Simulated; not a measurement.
# Ba on Pb(111): change of the work function, part 2 of 6

Aim: the work function of Pb(111) at several coverages of Ba (fcc site), and the dipole that each adsorbate carries.

Plane-wave DFT, PBE, built-in PAW (the session's first sound run).

So far, work function, upper face (eV): step 2 (the clean slab) 3.75.

## 3. The covered slab, k-mesh 4×4×1, coverage 0.111 ML

System of this step: Ba/Pb(111). The cell holds 37 atoms: 36 Pb and 1 Ba. Cell: a = 10.501 Å, b = 10.501 Å, c = 29.889 Å, α = 90.0°, β = 90.0°, γ = 60.0°. Vacuum lies along c.

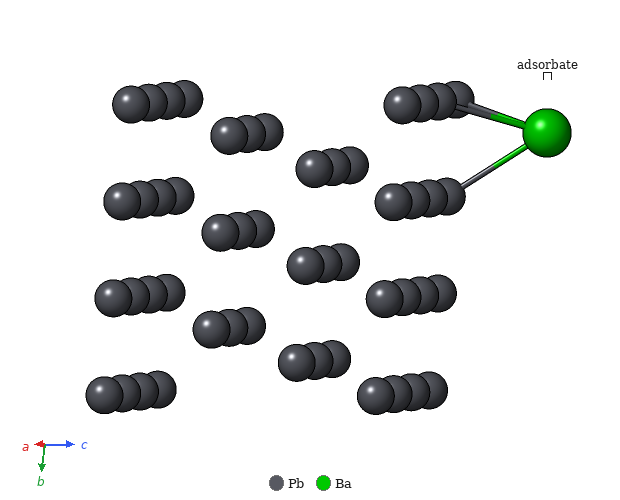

The cell of this step (lead dark grey, barium green). Bonds to atoms that aren't drawn are left out. Some periodic images of atoms are drawn too.

The clean slab as it ended is repeated in the plane and the adsorbate is set on one face; the cell's size fixes the coverage, and the k-mesh shrinks with it to keep the sampling density about even. Adsorbate and upper layers relax, since the dipole depends on the height.

The input, input.yaml:

```yaml
crystal:
  lattice:
    - [10.5005357007, 1.0e-10, 0.0]
    - [5.2502678503, 9.0937306702, 0.0]
    - [0.0, 0.0, 29.8890458464]
  atoms:
    - { symbol: Pb, position: [0.0, 0.0, 0.3011136604] }
    - { symbol: Pb, position: [0.1111111111, 0.1111111111, 0.3967300895] }
    - { symbol: Pb, position: [0.2222222222, 0.2222222222, 0.4974169947] }
    - { symbol: Pb, position: [0.0, 0.0, 0.5915932024] }
    - { symbol: Pb, position: [0.0, 0.3333333333, 0.3011136604] }
    - { symbol: Pb, position: [0.1111111111, 0.4444444444, 0.3967300895] }
    - { symbol: Pb, position: [0.2222222222, 0.5555555556, 0.4974169947] }
    - { symbol: Pb, position: [0.0, 0.3333333333, 0.5915932024] }
    - { symbol: Pb, position: [0.0, 0.6666666667, 0.3011136604] }
    - { symbol: Pb, position: [0.1111111111, 0.7777777778, 0.3967300895] }
    - { symbol: Pb, position: [0.2222222222, 0.8888888889, 0.4974169947] }
    - { symbol: Pb, position: [0.0, 0.6666666667, 0.5915932024] }
    - { symbol: Pb, position: [0.3333333333, 0.0, 0.3011136604] }
    - { symbol: Pb, position: [0.4444444444, 0.1111111111, 0.3967300895] }
    - { symbol: Pb, position: [0.5555555556, 0.2222222222, 0.4974169947] }
    - { symbol: Pb, position: [0.3333333333, 0.0, 0.5915932024] }
    - { symbol: Pb, position: [0.3333333333, 0.3333333333, 0.3011136604] }
    - { symbol: Pb, position: [0.4444444444, 0.4444444444, 0.3967300895] }
    - { symbol: Pb, position: [0.5555555556, 0.5555555556, 0.4974169947] }
    - { symbol: Pb, position: [0.3333333333, 0.3333333333, 0.5915932024] }
    - { symbol: Pb, position: [0.3333333333, 0.6666666667, 0.3011136604] }
    - { symbol: Pb, position: [0.4444444444, 0.7777777778, 0.3967300895] }
    - { symbol: Pb, position: [0.5555555556, 0.8888888889, 0.4974169947] }
    - { symbol: Pb, position: [0.3333333333, 0.6666666667, 0.5915932024] }
    - { symbol: Pb, position: [0.6666666667, 0.0, 0.3011136604] }
    - { symbol: Pb, position: [0.7777777778, 0.1111111111, 0.3967300895] }
    - { symbol: Pb, position: [0.8888888889, 0.2222222222, 0.4974169947] }
    - { symbol: Pb, position: [0.6666666667, 0.0, 0.5915932024] }
    - { symbol: Pb, position: [0.6666666667, 0.3333333333, 0.3011136604] }
    - { symbol: Pb, position: [0.7777777778, 0.4444444444, 0.3967300895] }
    - { symbol: Pb, position: [0.8888888889, 0.5555555556, 0.4974169947] }
    - { symbol: Pb, position: [0.6666666667, 0.3333333333, 0.5915932024] }
    - { symbol: Pb, position: [0.6666666667, 0.6666666667, 0.3011136604] }
    - { symbol: Pb, position: [0.7777777778, 0.7777777778, 0.3967300895] }
    - { symbol: Pb, position: [0.8888888889, 0.8888888889, 0.4974169947] }
    - { symbol: Pb, position: [0.6666666667, 0.6666666667, 0.5915932024] }
    - { symbol: Ba, position: [0.1111111111, 0.1111111111, 0.6988863396] }
kpoints:
  mp_grid: { grid: [4, 4, 1] }
hamiltonian:
  xc: pbe
scf:
  occupations: { method: fermi_dirac, width: 0.1 }
  convergence: { dr2_threshold: 1.0e-08 }
efield:
  axis: 3
  dipole_correction: true
  ramp_position: 0.97
  ramp_width: 0.06
relax:
  f_tol: 0.02
  max_steps: 60
  constraints:
    - { sites: [0, 1, 4, 5, 8, 9, 12, 13, 16, 17, 20, 21, 24, 25, 28, 29, 32, 33] }
output:
  bader: true
  write_potential: true
  write_density: true
  volumetric_format: npy
```

Run with:

```sh
$ dft run input.yaml --threads 4 --pin off --max-ram 12288MiB --backend cpu --events-out ev --progress --plain --runs-dir out
```

Numbers of over 12 decimals in the logs are rounded to 6 here.

Output:

```text
[...]
Crystal: 37 atoms, lattice volume = 2854.076 Å³
Basis set: ecut = 420 eV, 55881 PW (Γ), exchange–correlation on 144×144×400 points (8 copies of the dense FFT grid, shifted against one another)
Bands: 309, of which v1, the nominal top of the filled ones, is band 257 counted from 1 (256 counted from 0)
Symmetry: 6 space group operations
[...]
k-points: 4 of 16 (time reversal used)
[...]
SCF iter   1: F=—  HF=-434577.517563 eV  |F-HF|=—  |Δ(HF+E_count)|=         —  Δρ=1.38e-3  dr2=2.32e0  ethr=1.77e-3  p=0.909 e·Å  D=5.77e-2 V/Å  ΔV_dip=-1.72 eV  dr2_dipole=1.78e0  V_vac-E_F(+/−)=2.02/3.74 eV  ⟨swp⟩=10.5  Hψ=6336  notcnv=0  defer=6
[...]
SCF iter  11: F=-434577.445119 eV  HF=-434577.445119 eV  |F-HF|=2.33e-10  |Δ(HF+E_count)|=   8.96e-9  Δρ=2.97e-7  dr2=4.98e-9  ethr=1.95e-12  p=0.732 e·Å  D=4.64e-2 V/Å  ΔV_dip=-1.39 eV  dr2_dipole=8.48e-11  V_vac-E_F(+/−)=2.32/3.71 eV  ⟨swp⟩=9.8  Hψ=8304  notcnv=0
SCF 1 converged in 11 iterations: F = -434577.445119 eV  dr2 = 4.98e-9
[...]
relax step   1: F+E_penalty+E_count = -434577.44511916 eV  Δ(F+E_penalty+E_count) = +0.000e0 eV  max|allowed force component| = 8.769e-1 eV/Å  Δτ_max = 0.0000 Å  (11 SCF iters, accepted)
[...]
SCF iter  10: F=-434577.606565 eV  HF=-434577.606565 eV  |F-HF|=1.75e-10  |Δ(HF+E_count)|=   1.51e-9  Δρ=8.69e-8  dr2=5.13e-10  ethr=1.95e-12  p=0.790 e·Å  D=5.01e-2 V/Å  ΔV_dip=-1.50 eV  dr2_dipole=5.92e-11  V_vac-E_F(+/−)=2.20/3.70 eV  ⟨swp⟩=9.5  Hψ=7335  notcnv=0
SCF 2 converged in 10 iterations: F = -434577.606565 eV  dr2 = 5.13e-10
[...]
relax step   2: F+E_penalty+E_count = -434577.60656480 eV  Δ(F+E_penalty+E_count) = -1.614e-1 eV  max|allowed force component| = 7.535e-1 eV/Å  Δτ_max = 0.1947 Å  (10 SCF iters, accepted)
SCF iter   1: F=—  HF=-434577.741576 eV  |F-HF|=—  |Δ(HF+E_count)|=         —  Δρ=1.00e-3  dr2=1.67e-1  ethr=7.72e-5  p=0.790 e·Å  D=5.01e-2 V/Å  ΔV_dip=-1.50 eV  dr2_dipole=2.54e-2  V_vac-E_F(+/−)=2.20/3.70 eV  ⟨swp⟩=9.0  Hψ=4296  notcnv=0  defer=2
[...]
SCF iter   9: F=-434577.723897 eV  HF=-434577.723897 eV  |F-HF|=2.27e-9  |Δ(HF+E_count)|=   1.78e-8  Δρ=2.55e-7  dr2=3.98e-9  ethr=1.95e-12  p=0.849 e·Å  D=5.38e-2 V/Å  ΔV_dip=-1.61 eV  dr2_dipole=4.41e-10  V_vac-E_F(+/−)=2.08/3.68 eV  ⟨swp⟩=10.0  Hψ=8337  notcnv=0
SCF 3 converged in 9 iterations: F = -434577.723897 eV  dr2 = 3.98e-9
[...]
relax step   3: F+E_penalty+E_count = -434577.72389746 eV  Δ(F+E_penalty+E_count) = -1.173e-1 eV  max|allowed force component| = 2.899e-1 eV/Å  Δτ_max = 0.1949 Å  (9 SCF iters, accepted)
[...]
relax step   4: F+E_penalty+E_count = -434577.76711958 eV  Δ(F+E_penalty+E_count) = -4.322e-2 eV  max|allowed force component| = 7.756e-2 eV/Å  Δτ_max = 0.1948 Å  (9 SCF iters, accepted)
[...]
relax step   5: F+E_penalty+E_count = -434577.77641871 eV  Δ(F+E_penalty+E_count) = -9.299e-3 eV  max|allowed force component| = 3.031e-2 eV/Å  Δτ_max = 0.0749 Å  (9 SCF iters, accepted)
SCF iter   1: F=—  HF=-434577.777386 eV  |F-HF|=—  |Δ(HF+E_count)|=         —  Δρ=8.11e-5  dr2=1.44e-3  ethr=3.20e-6  p=0.848 e·Å  D=5.38e-2 V/Å  ΔV_dip=-1.61 eV  dr2_dipole=4.08e-4  V_vac-E_F(+/−)=2.07/3.68 eV  ⟨swp⟩=3.2  Hψ=2022  notcnv=0  defer=7
[...]
SCF iter   7: F=-434577.777326 eV  HF=-434577.777326 eV  |F-HF|=6.40e-10  |Δ(HF+E_count)|=   2.39e-9  Δρ=9.51e-8  dr2=1.14e-9  ethr=1.95e-12  p=0.846 e·Å  D=5.36e-2 V/Å  ΔV_dip=-1.60 eV  dr2_dipole=1.58e-10  V_vac-E_F(+/−)=2.08/3.68 eV  ⟨swp⟩=9.2  Hψ=7353  notcnv=0
SCF 6 converged in 7 iterations: F = -434577.777326 eV  dr2 = 1.14e-9
relax step   6: F+E_penalty+E_count = -434577.77732648 eV  Δ(F+E_penalty+E_count) = -9.078e-4 eV  max|allowed force component| = 9.677e-3 eV/Å  Δτ_max = 0.0116 Å  (7 SCF iters, accepted)
NSCF: frozen V_eff on 4 k-points
[...]
WARN: The output density's exchange-correlation potential varies sharply where the density is thin. Do not read a vacuum level from v_tot or v_xc, or from such a field of the output density. On a cell that repeats whose density bears no net charge and no dipole along the vacuum's axis use v_es (v_loc + v_h of the components); under efield.dipole_correction with no amplitude use v_es + v_field, which holds any externa [...]
SCF converged after 7 iterations
Free energy (F): -434577.777326 eV
[...]
Internal energy: -434577.165187 eV  (E = F + TS)
E sigma→0 (E₀):  -434577.471257 eV
Entropy (-TS):   -0.612139 eV (-16.544 meV/atom)
Fermi energy:    2.644503 eV
Dipole field:    D = 0.053647 V/Å  (p = 0.846150 e·Å, saw-weighted, corrected)
Work function:   Φ+ = 2.0759 eV   Φ− = 3.6793 eV
[...]
--- Forces (eV/Å), atoms counted from 1 ---
  atom   1  Pb    -0.00711677    -0.00410887     0.08999743
  atom   2  Pb     0.00000000    -0.00000000    -0.09143502
  atom   3  Pb    -0.00132168    -0.00076307    -0.00097880
  atom   4  Pb     0.00307899     0.00177765    -0.00753028
  atom   5  Pb    -0.00000000     0.00821774     0.08999743
  atom   6  Pb     0.00608606     0.00537474    -0.06801628
  atom   7  Pb     0.00354333    -0.00204574     0.00660483
  atom   8  Pb     0.00000000    -0.00355531    -0.00753028
  atom   9  Pb    -0.00588169     0.00339580     0.05770043
  atom  10  Pb    -0.00161164    -0.00795805    -0.06801628
  atom  11  Pb    -0.00000000     0.00152615    -0.00097880
  atom  12  Pb     0.00121431    -0.00070108    -0.00112228
  atom  13  Pb     0.00711677    -0.00410887     0.08999743
  atom  14  Pb     0.00769769     0.00258331    -0.06801628
  atom  15  Pb    -0.00000000     0.00409148     0.00660483
  atom  16  Pb    -0.00307899     0.00177765    -0.00753028
  atom  17  Pb     0.01406884     0.00812265     0.06676256
  atom  18  Pb     0.00000000     0.00000000    -0.02628417
  atom  19  Pb    -0.00354333    -0.00204574     0.00660483
  atom  20  Pb     0.00126307     0.00072923    -0.00124116
  atom  21  Pb     0.00000000    -0.01624530     0.06676256
  atom  22  Pb     0.00161164    -0.00795805    -0.06801628
  atom  23  Pb    -0.00495946     0.00286335     0.00538744
  atom  24  Pb     0.00000000    -0.00145847    -0.00124116
  atom  25  Pb     0.00000000    -0.00679159     0.05770043
  atom  26  Pb    -0.00769769     0.00258331    -0.06801628
  atom  27  Pb     0.00132168    -0.00076307    -0.00097880
  atom  28  Pb    -0.00000000     0.00140217    -0.00112228
  atom  29  Pb    -0.01406884     0.00812265     0.06676256
  atom  30  Pb    -0.00608606     0.00537474    -0.06801628
  atom  31  Pb     0.00000000    -0.00572669     0.00538744
  atom  32  Pb    -0.00126307     0.00072923    -0.00124116
  atom  33  Pb     0.00588169     0.00339580     0.05770043
  atom  34  Pb     0.00000000     0.00000000    -0.13060738
  atom  35  Pb     0.00495946     0.00286335     0.00538744
  atom  36  Pb    -0.00121431    -0.00070108    -0.00112228
  atom  37  Ba     0.00000000    -0.00000000     0.00967692
  max |Σ_I F_I| component: 6.78e-6 eV/Å
--- Band table (eV) ---
  k-point 0: bands = [... 253 lower, 1.9904, 2.0028, 2.0125, 2.0125, 2.0720, 2.2192, 2.2663, 2.2663, ... 48 higher]
  k-point 1: bands = [... 253 lower, 2.1361, 2.1481, 2.1586, 2.3755, 2.4000, 2.4380, 2.5779, 2.5865, ... 48 higher]
  k-point 2: bands = [... 253 lower, 2.4890, 2.8702, 2.9078, 3.0210, 3.1108, 3.1114, 3.1653, 3.2021, ... 48 higher]
  k-point 3: bands = [... 253 lower, 2.6941, 2.7967, 2.8383, 2.9583, 2.9743, 2.9863, 3.1510, 3.2310, ... 48 higher]
--- Relaxed structure (6 steps of the walk, 6 accepted, 0 SCFs on fresh bases) ---
  F+E_penalty+E_count = -434577.77732648 eV   max|allowed force component| = 9.677e-3 eV/Å
  atoms:
    - { symbol: Pb, position: [1.1111113280699722e-11, 1.111111328069972e-11, 0.301114] }
    - { symbol: Pb, position: [0.111111, 0.111111, 0.396730] }
    - { symbol: Pb, position: [0.223656, 0.223656, 0.496820] }
    - { symbol: Pb, position: [-0.00614449, -0.00614449, 0.588159] }
    - { symbol: Pb, position: [1.1111112030448567e-11, 0.333333, 0.301114] }
    - { symbol: Pb, position: [0.111111, 0.444444, 0.396730] }
    - { symbol: Pb, position: [0.222223, 0.555555, 0.499065] }
    - { symbol: Pb, position: [-0.00614449, 0.345622, 0.588159] }
    - { symbol: Pb, position: [-2.2222168549745902e-11, 0.666667, 0.301114] }
    - { symbol: Pb, position: [0.111111, 0.777778, 0.396730] }
    - { symbol: Pb, position: [0.223656, 0.886021, 0.496820] }
    - { symbol: Pb, position: [0.000852314, 0.666241, 0.593377] }
    - { symbol: Pb, position: [0.333333, 1.111111328069972e-11, 0.301114] }
    - { symbol: Pb, position: [0.444444, 0.111111, 0.396730] }
    - { symbol: Pb, position: [0.555555, 0.222223, 0.499065] }
    - { symbol: Pb, position: [0.345622, -0.00614449, 0.588159] }
    - { symbol: Pb, position: [0.333333, 0.333333, 0.301114] }
    - { symbol: Pb, position: [0.444444, 0.444444, 0.396730] }
    - { symbol: Pb, position: [0.555555, 0.555555, 0.499065] }
    - { symbol: Pb, position: [0.333210, 0.333210, 0.594377] }
    - { symbol: Pb, position: [0.333333, 0.666667, 0.301114] }
    - { symbol: Pb, position: [0.444444, 0.777778, 0.396730] }
    - { symbol: Pb, position: [0.558039, 0.887647, 0.497354] }
    - { symbol: Pb, position: [0.333210, 0.666913, 0.594377] }
    - { symbol: Pb, position: [0.666667, -2.22222043069289e-11, 0.301114] }
    - { symbol: Pb, position: [0.777778, 0.111111, 0.396730] }
    - { symbol: Pb, position: [0.886021, 0.223656, 0.496820] }
    - { symbol: Pb, position: [0.666241, 0.000852314, 0.593377] }
    - { symbol: Pb, position: [0.666667, 0.333333, 0.301114] }
    - { symbol: Pb, position: [0.777778, 0.444444, 0.396730] }
    - { symbol: Pb, position: [0.887647, 0.558039, 0.497354] }
    - { symbol: Pb, position: [0.666913, 0.333210, 0.594377] }
    - { symbol: Pb, position: [0.666667, 0.666667, 0.301114] }
    - { symbol: Pb, position: [0.777778, 0.777778, 0.396730] }
    - { symbol: Pb, position: [0.887647, 0.887647, 0.497354] }
    - { symbol: Pb, position: [0.666241, 0.666241, 0.593377] }
    - { symbol: Ba, position: [0.111111, 0.111111, 0.676692] }
--- Bader charges: 37 sites ---
  site symbol  charge [e]  shift [e]
     0     Pb      0.0010     0.0000
     1     Pb     -0.0071     0.0000
     2     Pb      0.0380     0.0000
     3     Pb     -0.2900     0.0000
     4     Pb      0.0010     0.0000
     5     Pb     -0.0054     0.0000
     6     Pb      0.0037     0.0000
     7     Pb     -0.2899     0.0000
     8     Pb      0.0031     0.0000
     9     Pb     -0.0054     0.0000
    10     Pb      0.0380     0.0000
    11     Pb     -0.0318     0.0000
    12     Pb      0.0010     0.0000
    13     Pb     -0.0054     0.0000
    14     Pb      0.0037     0.0000
    15     Pb     -0.2899     0.0000
    16     Pb     -0.0001     0.0000
    17     Pb      0.0018     0.0000
    18     Pb      0.0037     0.0000
    19     Pb     -0.0736     0.0000
    20     Pb     -0.0001     0.0000
    21     Pb     -0.0054     0.0000
    22     Pb      0.0266     0.0000
    23     Pb     -0.0736     0.0000
    24     Pb      0.0031     0.0000
    25     Pb     -0.0054     0.0000
    26     Pb      0.0380     0.0000
    27     Pb     -0.0318     0.0000
    28     Pb     -0.0001     0.0000
    29     Pb     -0.0054     0.0000
    30     Pb      0.0266     0.0000
    31     Pb     -0.0736     0.0000
    32     Pb      0.0031     0.0000
    33     Pb     -0.0191     0.0000
    34     Pb      0.0266     0.0000
    35     Pb     -0.0318     0.0000
    36     Ba      1.0262     0.0000
  estimated error of the sums over rays = 2.1e-4 e
```

The job ended after 11 min (4 threads of Intel Xeon Platinum 8124M at 3.00GHz (Skylake/Cascade Lake), shared host; peak memory 8.4 GiB).

The steps of the relaxation:

| step | energy less that of the first step (eV) | largest force component (eV/Å) |
| --- | --- | --- |
| 1 | 0.0000 | 0.8769 |
| 2 | -0.1614 | 0.7535 |
| 3 | -0.2788 | 0.2899 |
| 4 | -0.3220 | 0.0776 |
| 5 | -0.3313 | 0.0303 |
| 6 | -0.3322 | 0.0097 |

Forces are held to the 6 operations that the run works with; a distortion that breaks them can't arise in this run.

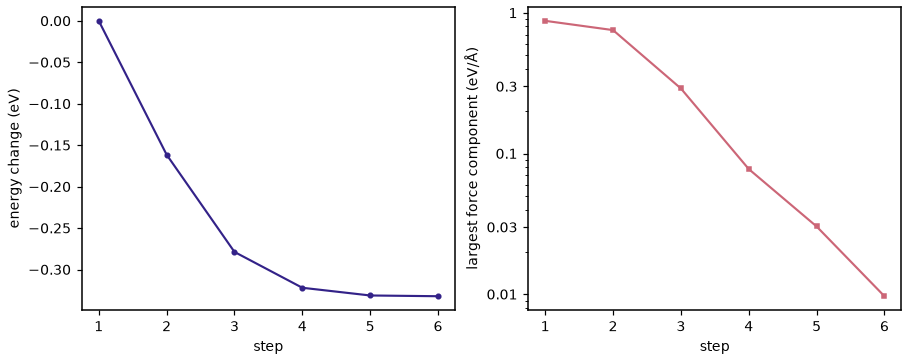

Energy and largest force along the relaxation.

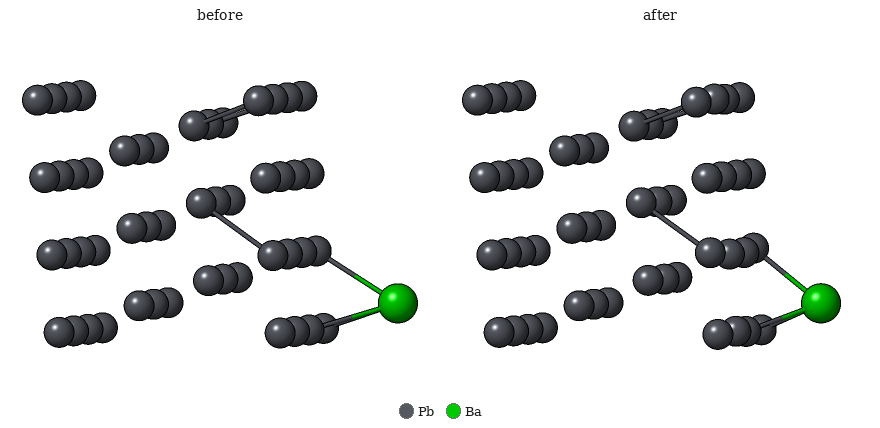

Before and after, at one scale. Bonds to atoms that aren't drawn are left out.

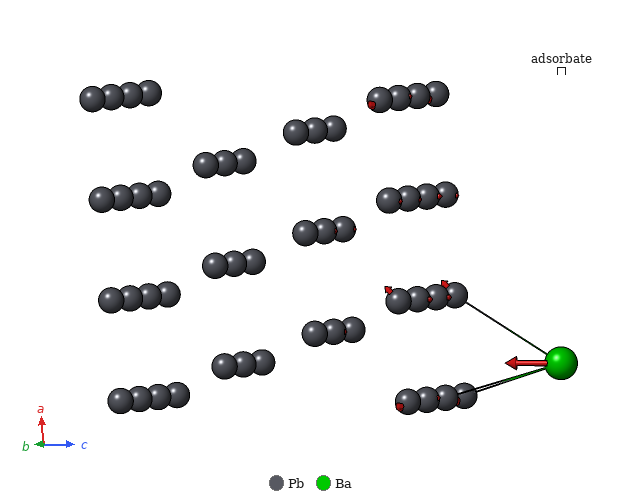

Displacements in the relaxation, exaggerated; the longest in the cell stands for 0.66 Å. Bonds to atoms that aren't drawn are left out. Some periodic images of atoms are drawn too.

The atoms that moved most (Å):

| atom | dx | dy | dz | length |
| --- | --- | --- | --- | --- |
| Ba37 | 0.000 | 0.000 | -0.663 | 0.663 |
| Pb8 | 0.000 | 0.112 | -0.103 | 0.152 |
| Pb4 | -0.097 | -0.056 | -0.103 | 0.152 |
| Pb16 | 0.097 | -0.056 | -0.103 | 0.152 |
| Pb20 | -0.002 | -0.001 | 0.083 | 0.083 |
| Pb24 | 0.000 | 0.002 | 0.083 | 0.083 |
| Pb32 | 0.002 | -0.001 | 0.083 | 0.083 |
| Pb36 | -0.007 | -0.004 | 0.053 | 0.054 |

Final coordinates:

```xyz
37
Lattice="10.5005 0.0000 0.0000 5.2503 9.0937 0.0000 0.0000 0.0000 29.8890" Properties=species:S:1:pos:R:3
Pb    0.0000    0.0000    9.0000
Pb    1.7501    1.0104   11.8579
Pb    3.5228    2.0339   14.8495
Pb   -0.0968   -0.0559   17.5795
Pb    1.7501    3.0312    9.0000
Pb    3.5002    4.0417   11.8579
Pb    5.2503    5.0521   14.9166
Pb    1.7501    3.1430   17.5795
Pb    3.5002    6.0625    9.0000
Pb    5.2503    7.0729   11.8579
Pb    7.0004    8.0572   14.8495
Pb    3.5069    6.0586   17.7355
Pb    3.5002    0.0000    9.0000
Pb    5.2503    1.0104   11.8579
Pb    7.0004    2.0208   14.9166
Pb    3.5970   -0.0559   17.5795
Pb    5.2503    3.0312    9.0000
Pb    7.0004    4.0417   11.8579
Pb    8.7504    5.0521   14.9166
Pb    5.2483    3.0301   17.7654
Pb    7.0004    6.0625    9.0000
Pb    8.7504    7.0729   11.8579
Pb   10.5201    8.0720   14.8654
Pb    7.0004    6.0647   17.7654
Pb    7.0004    0.0000    9.0000
Pb    8.7504    1.0104   11.8579
Pb   10.4779    2.0339   14.8495
Pb    7.0004    0.0078   17.7355
Pb    8.7504    3.0312    9.0000
Pb   10.5005    4.0417   11.8579
Pb   12.2506    5.0747   14.8654
Pb    8.7524    3.0301   17.7654
Pb   10.5005    6.0625    9.0000
Pb   12.2506    7.0729   11.8579
Pb   13.9812    8.0720   14.8654
Pb   10.4938    6.0586   17.7355
Ba    1.7501    1.0104   20.2257
```

Numbers from this step:

| Item | Value |
| --- | --- |
| energy at zero smearing | -434577.4713 eV |
| work function, upper face | 2.076 eV |
| work function, lower face | 3.679 eV |
| dipole along the normal | 0.8461 e·Å |
| step between the vacuum levels | -1.603 eV |

Running mean over 2.858 Å of the planar mean; the ramp of the sawtooth is left out. Table of electron's electrostatic potential energy less the Fermi level by z:

| z (Å) | electron's electrostatic potential energy less the Fermi level (eV) |
| --- | --- |
| 4 | 3.68 |
| 6 | 3.53 |
| 8 | -3.21 |
| 10 | -5.49 |
| 12 | -5.46 |
| 14 | -4.97 |
| 16 | -5.74 |
| 18 | -5.35 |
| 20 | 0.927 |
| 22 | 1.75 |
| 24 | 2.06 |
| 26 | 2.08 |

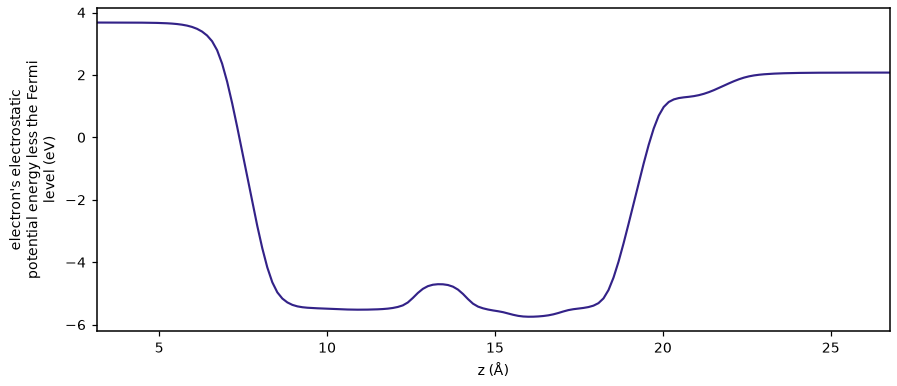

Electron's electrostatic potential energy less the Fermi level, plotted against z.

The relaxation took 6 steps and lowered the energy by 0.33 eV; the largest force on the free atoms ends at 0.0097 eV/Å.

The covered face has 2.08 eV, -1.67 eV against the clean one; the bare back face has moved by -0.06 eV, a measure of how thin the slab is.

(Part 2 of 6 ends here.)

[Logs are printed without paths, hosts, clocks, repeated set-up lines and the standing remarks that a program may print on its own settings, such as how far it seeks lower states.]

[Hosts, paths, dates, database ids (printed as entryN), source tags and the programs' standing remarks are cut or masked in the printed files.]

[Maps of the electrostatic potential energy from the program leave out the sawtooth potential of an applied field or a dipole correction, so their vacuum need not be flat; planar profiles and work functions include it.]
